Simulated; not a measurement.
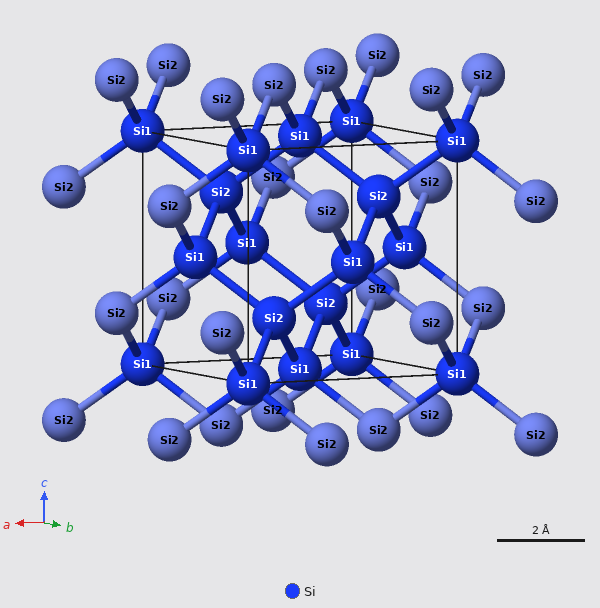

Figure 1. The structure as given in the input (ball-and-stick view of the cell 4 times as large as that of the calculation, set on its symmetry axes, seen at an oblique angle; neighbours outside the cell are drawn fainter; atoms are numbered from 1 in the order of the input). Near neighbours in the crystal (not all of them lie inside the picture): Si has 4 Si at 2.36 Å.

Run report: Si, GW calculation

The run: GW calculation of Si (Fd-3m, 2 atoms in the cell). Method and program: DFT, HSE06, plane waves, PAW, no spin polarisation (unnamed code).

The structure was built on a prototype by a generator. Some settings of this run were made unusual or wrong on purpose. The geometry comes from this level: r2SCAN. Figures and captions count atoms from 1; the log counts them from 0 in places.

## Input file
```yaml
crystal:
  lattice:
    - [0.0, 2.7221188962, 2.7221188962]
    - [2.7221188962, 0.0, 2.7221188962]
    - [2.7221188962, 2.7221188962, 0.0]
  atoms:
    - { symbol: Si, position: [0.0, 0.0, 0.0] }
    - { symbol: Si, position: [0.25, 0.25, 0.25] }
kpoints:
  mp_grid: { grid: [4, 4, 4] }
hamiltonian:
  xc: hse06
scf:
  occupations: { method: fixed }
gw:
  n_empty_bands: 8
  ecut_chi: 80
  qp_bands: [v1, c1]
  qp_kpoints: band_edges
  screening: { model: contour_deformation }
```

Launched with:
```bash
dft run input.yaml --threads 4 --pin off --max-ram 3686MiB --backend cpu --events-out ev --progress --plain --runs-dir out
```

## Output
```
Engine: dft, aarch64-unknown-linux-gnu
Pseudopotentials: kind: paw
Pseudopotential: Si, paw, valence charge 4, recommended cutoff 420 eV (normal), Si.paw
Functional definition: HSE06
  parameter a = 0.25
  parameter omega = 0.11/bohr
  exchange = pbe_x - a*pbe_x_sr(omega) + a*exact_x_sr(omega)
  correlation = pbe_c
davidson cushion auto → on  (no smearing: the cushion is to keep the highest requested band from converging to the state above it; pin scf.eigensolver.cushion to override)
Crystal: 2 atoms, lattice volume = 40.341 Å³
Basis set: ecut = 420 eV, 749 PW (Γ)
Bands: 8, of which v1, the nominal top of the filled ones, is band 4 counted from 1 (3 counted from 0)
Symmetry: 48 space group operations
Space group: Fd-3m (ITA 227), of the structure as read, at distance tolerance 3.4e-5 Å
k-points: 8 of 64
Non-local potential: Si, projectors of the file, l = 0: 2, l = 1: 2, l = 2: 2
PAW form: soft (Blöchl's): semilocal exchange-correlation on the pseudo side does not see the compensation charge
PAW frozen core: Si, regenerated for the run's functional, and the local potential with it (the file was generated under x = pbe(κ = 0.804, μ = 0.2195149727645171), c = pbe(β = 0.06672455060314922))
PAW one-centre angular grid: Si, 110 points (default); XC on 64 Gauss nodes
Initial density: superposition of atomic densities (neutral atoms: chi_scale 0, normalization atom), corrected by the library's trained network
Initial wavefunctions: pseudopotential atomic-orbital guess
Functional: x = pbe(κ = 0.804, μ = 0.2195149727645171), c = pbe(β = 0.06672455060314922), warm-up for x = pbe(κ = 0.804, μ = 0.2195149727645171) + 0.25 (exact − pbe) at short range (hse, ω = 0.20786987370883472 Å⁻¹), c = pbe(β = 0.06672455060314922); HSE06 as pw.x's `hse` composes it (authors' and Libxc's form: `xc: wpbeh`)
SCF iter   1: F=—  HF=-1271.424165 eV  |F-HF|=—  |Δ(HF+E_count)|=         —  Δρ=1.63e-3  dr2=1.56e-3  ethr=1.77e-3  ⟨swp⟩=6.9  Hψ=347  notcnv=0
preconditioner: auto → none  [insulator: Δε(μ)=0.715 eV  Ē_g=9.370 eV  n_scr=8 (ndim 8)  ℏωp=16.5 eV  f_vac=0.000]
SCF iter   2: F=—  HF=-1271.424000 eV  |F-HF|=—  |Δ(HF+E_count)|=   1.65e-4  Δρ=6.53e-4  dr2=2.18e-4  ethr=1.95e-5  ⟨swp⟩=3.8  Hψ=195  notcnv=0  defer=2
iter 3 solved again at ethr=2.51e-8 eV; its pass at ethr=2.72e-6 eV (dr2=2.01e-6 eV) is discarded
SCF iter   3: F=-1271.424044 eV  HF=-1271.424040 eV  |F-HF|=4.71e-6  |Δ(HF+E_count)|=   3.95e-5  Δρ=9.34e-5  dr2=2.01e-6  ethr=2.51e-8  ⟨swp⟩=3.8  Hψ=403  notcnv=0  defer=1
SCF 1 stopped early in 3 iterations: F = -1271.424044 eV  dr2 = 2.01e-6
  greatest PAW one-centre occupation: 0.625 electrons in one spin orbital (limit 2), on the Si atom at site 1 (counted from 0), in its partial waves of l = 0
Initial density: handed on by an earlier stage of this run
Initial wavefunctions: those handed on with the density
Functional: x = pbe(κ = 0.804, μ = 0.2195149727645171) + 0.25 (exact − pbe) at short range (hse, ω = 0.20786987370883472 Å⁻¹), c = pbe(β = 0.06672455060314922); HSE06 as pw.x's `hse` composes it (authors' and Libxc's form: `xc: wpbeh`)
Exchange kernel: α = 0.2500, screened, ω = 0.2079 Å⁻¹, Wigner–Seitz truncation, v(0) = 1020.9122 eV·Å³, q-mesh 4×4×4, nearest image of the exchange supercell L = 15.40 Å, pair-density grid 20×20×20, without the augmentation charges, whose exchange is taken in its separable form by FFT convolution over the k-point mesh (sized by the pseudopotential files, 24×24×24 at the most), smooth part of the exact exchange by density-matrix convolution
Frozen-core exchange: fock
SCF iter   1: F=—  HF=-1272.416746 eV  |F-HF|=—  |Δ(HF+E_count)|=         —  Δρ=3.03e-3  dr2=2.84e-3  ethr=2.51e-7  ⟨swp⟩=7.4  Hψ=407  notcnv=0
preconditioner: auto → none  [insulator: Δε(μ)=1.284 eV  Ē_g=10.743 eV  n_scr=8 (ndim 8)  ℏωp=16.5 eV  f_vac=0.000]
SCF iter   2: F=—  HF=-1272.415618 eV  |F-HF|=—  |Δ(HF+E_count)|=   1.13e-3  Δρ=1.39e-3  dr2=7.66e-4  ethr=2.51e-7  ⟨swp⟩=4.0  Hψ=257  notcnv=0
SCF iter   3: F=—  HF=-1272.417792 eV  |F-HF|=—  |Δ(HF+E_count)|=   2.17e-3  Δρ=4.38e-4  dr2=5.96e-5  ethr=2.51e-7  ⟨swp⟩=4.1  Hψ=254  notcnv=0
SCF iter   4: F=—  HF=-1272.417774 eV  |F-HF|=—  |Δ(HF+E_count)|=   1.81e-5  Δρ=4.75e-5  dr2=5.00e-6  ethr=2.51e-7  ⟨swp⟩=2.0  Hψ=160  notcnv=0
SCF iter   5: F=-1272.417813 eV  HF=-1272.417814 eV  |F-HF|=6.91e-7  |Δ(HF+E_count)|=   3.92e-5  Δρ=6.31e-5  dr2=1.48e-6  ethr=5.47e-9  ⟨swp⟩=4.0  Hψ=257  notcnv=0
SCF 2 stopped early in 5 iterations: F = -1272.417813 eV  dr2 = 1.48e-6
  greatest PAW one-centre occupation: 0.630 electrons in one spin orbital (limit 2), on the Si atom at site 1 (counted from 0), in its partial waves of l = 0
hybrid outer 1: dexx = +2.891e-3 eV, tail = 4.37e-6 eV
Exchange kernel: α = 0.2500, screened, ω = 0.2079 Å⁻¹, Wigner–Seitz truncation, v(0) = 1020.9122 eV·Å³, q-mesh 4×4×4, nearest image of the exchange supercell L = 15.40 Å, pair-density grid 20×20×20, without the augmentation charges, whose exchange is taken in its separable form by FFT convolution over the k-point mesh (sized by the pseudopotential files, 24×24×24 at the most), smooth part of the exact exchange by density-matrix convolution
Frozen-core exchange: fock
SCF iter   1: F=—  HF=-1272.417800 eV  |F-HF|=—  |Δ(HF+E_count)|=         —  Δρ=1.45e-5  dr2=4.80e-8  ethr=2.73e-7  ⟨swp⟩=2.0  Hψ=160  notcnv=0
preconditioner: auto → none  [insulator: Δε(μ)=1.327 eV  Ē_g=10.755 eV  n_scr=8 (ndim 8)  ℏωp=16.5 eV  f_vac=0.000]
SCF iter   2: F=-1272.417800 eV  HF=-1272.417800 eV  |F-HF|=7.89e-10  |Δ(HF+E_count)|=   1.58e-8  Δρ=7.18e-6  dr2=8.13e-9  ethr=5.80e-10  ⟨swp⟩=4.0  Hψ=222  notcnv=0  defer=1
SCF 3 converged in 2 iterations: F = -1272.417800 eV  dr2 = 8.13e-9
```

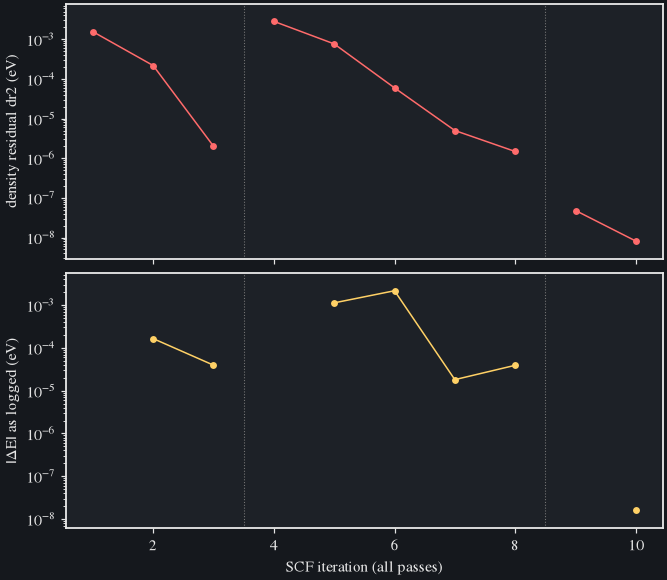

Figure 2. Convergence of the self-consistent field: density residual dr2 and size of the energy change against the SCF iteration. The run starts with a semilocal functional; after that each stretch between dotted lines is one SCF of the hybrid functional between two exact rebuilds of the exchange operator by the outer loop. Early passes are stopped at a loose threshold. The passes take 3, 5 and 2 iterations.

```
hybrid outer 2: dexx = +2.122e-8 eV, tail = 1.70e-8 eV, Δε = 8.23e-4 eV (about 9.16e-5 eV left of the loop's levels)
NSCF: frozen V_eff on 8 k-points
Exchange-term sweep: 0 of 8 (spin, k) points
Exchange-term sweep: 1 of 8 (spin, k) points
Exchange-term sweep: 2 of 8 (spin, k) points
Exchange-term sweep: 3 of 8 (spin, k) points
Exchange-term sweep: 4 of 8 (spin, k) points
Exchange-term sweep: 5 of 8 (spin, k) points
Exchange-term sweep: 6 of 8 (spin, k) points
Exchange-term sweep: 7 of 8 (spin, k) points
Exchange-term sweep: 8 of 8 (spin, k) points
G₀W₀ screening: q 1/8
G₀W₀ screening: q 2/8 (q-point 5)
G₀W₀ screening: q 3/8 (q-point 6)
G₀W₀ screening: q 4/8 (q-point 2)
G₀W₀ screening: q 5/8 (q-point 4)
G₀W₀ screening: q 6/8 (q-point 8)
G₀W₀ screening: q 7/8 (q-point 3)
G₀W₀ screening: q 8/8 (q-point 7)
G₀W₀ self-energy: k 1/5
G₀W₀ self-energy: k 2/5
G₀W₀ self-energy: k 3/5
G₀W₀ self-energy: k 4/5
G₀W₀ self-energy: k 5/5
NSCF: frozen V_eff on 1 k-points
hybrid SCF converged: 2 outer / 7 inner (+3 warm-up), last move |dexx| = 2.12e-8 eV, tail = 1.70e-8 eV
Stability not checked: this state was not tested for a lower state beside it, because the functional holds exact exchange (a hybrid, or Hartree-Fock), whose exchange loop this test does not read (fock_operator; see scf.lower_state_search)
Free energy (F): -1272.417800 eV
Frozen-core exchange: fock
Harris-Foulkes:  -1272.417800 eV  (|F-HF|=7.89e-10)
Internal energy: -1272.417800 eV  (E = F + TS)
E sigma→0 (E₀):  -1272.417800 eV
Fermi energy:    5.821566 eV
--- Per-component energies (eV) ---
  E_band       = 2.426147
  E_kinetic    = 81.294496
  E_local      = -54.652309  (includes V_loc(G=0)·N_el)
  E_nonlocal   = 50.488220
  E_hartree    = 15.318776
  E_xc         = -89.965315
  E_vxc        = -76.362205  (∫ρ·V_xc dr)
  E_exx        = -11.205044  (= α·E_x^exact, valence–valence)
  E_paw        = -1035.614865  (= ΣΔE_a)
  E_vpaw       = -6.569324  (= ΣTr[D̂ρ^β])
  E_aug_tail   = 0.000012  (compensation charges beyond the density's cutoff)
  E_ewald      = -227.963539
  E_core_change = -0.118233  (= ΣΔE_core)
  E_smearing   = -0.000000  (= −TS)
  E_closure    = -0.000000  (closes the sum)
  Σ components = -1272.417800   (vs F -1272.417800, Δ=0.00e0)
--- Band table (eV; the first three rows and the last of 8) ---
  k-point 0: bands = ["-7.3819", "5.8216", "5.8216", "5.8216", "9.1565", "9.1565"]
  k-point 1: bands = ["-6.5008", "1.5714", "5.0158", "5.0158", "8.5953", "10.1534"]
  k-point 2: bands = ["-4.8093", "-1.8271", "4.5195", "4.5195", "8.0745", "9.9687"]
  k-point 7: bands = ["-2.6119", "-2.6119", "1.6810", "1.6810", "10.8728", "10.8728"]
  guard bands above this table: 2 of the run's 8 bands. The solve was not asked for them (output.publish_guard_bands: true or output.eigenvalues: true publishes all)
--- G₀W₀: contour deformation, 5 samples at zero and on the imaginary axis and 2 off it, 64 q-points, 8 empty bands' worth ---
  eigenvalues of the whole cell's RPA ε∞ on this k-mesh (on a slab, of 1 + 4πα/V) = 14.7001, 14.7001, 14.7001; static W/v taken at q = 0 is 0.068027
  bands read: the sum over 12 bands ends inside a degenerate multiplet in 3 slots, whose members it reads at an even weight; the widest, k=0: bands 12 to 14 (counted from 1) at 1/3 each
  gw.qp_kpoints: band_edges: 5 of 8 stored k-points solved, in 1 pass; an edge of the gap read off the rows below is read off those points alone
    valence top: of the k-points left out ik 5 came nearest to being solved in a further pass, in band 4 (counted from 1, as in the quasiparticle table): it holds the edge there only if its correction is more favourable than any solved in that band by at least 1.425 eV; those differ by 0.142 eV
    conduction bottom: of the k-points left out ik 4 came nearest to being solved in a further pass, in band 5 (counted from 1, as in the quasiparticle table): it holds the edge there only if its correction is more favourable than any solved in that band by at least 0.864 eV; those differ by 0.254 eV
    ik  band        ε_KS         Σx   Σc(E_QP)       V_xc       Z   E_QP_lin       E_QP  E_QP is
     0     4      5.8216   -14.9465     2.2122   -13.5903  0.8000     6.6725     6.6776  root
     0     5      9.1565    -6.8000    -3.1205   -10.9429  0.7973    10.1923    10.1789  root
     1     4      5.0158   -14.8677     2.3062   -13.3667  0.7935     5.8158     5.8210  root
     1     5      8.5953    -7.5321    -3.1086   -11.6235  0.8035     9.5895     9.5781  root
     2     4      4.5195   -15.0901     2.4778   -13.3946  0.7883     5.2963     5.3019  root
     2     5      8.0745    -7.7157    -3.0287   -11.7074  0.8069     9.0469     9.0375  root
     3     4      3.7917   -14.7322     2.5458   -12.9292  0.7815     4.5286     4.5346  root
     3     5      7.5985    -6.3536    -2.9330   -10.1318  0.8084     8.4502     8.4436  root
     6     4      2.7121   -15.0434     2.9023   -12.8555  0.7639     3.4185     3.4265  root
     6     5      7.1488    -5.7862    -2.9460    -9.5003  0.8124     7.9221     7.9170  root
```

## What the run reported

| quantity | value |
| --- | --- |
| outcome | converged |
| space group (tolerance 0.01 Å) | Fd-3m (227) |
| electrons treated | 8 |
| free energy | −1272.4178 eV |
| Fermi energy | 5.822 eV |
| gap on the k-point mesh | 1.33 eV |
| quasiparticle gap on the mesh | 1.24 eV |
| hardware | 4 threads of Arm Neoverse V1, 24 GiB of memory available, shared host |
| wall time | 4.7 s (CPU time 14 s) |
| peak memory | 0.46 GiB |

Some settings of this run were drawn to be unusual or wrong. It converged; results that depend on the unusual settings are not reference values. The GW levels are not extrapolated in basis or mesh.
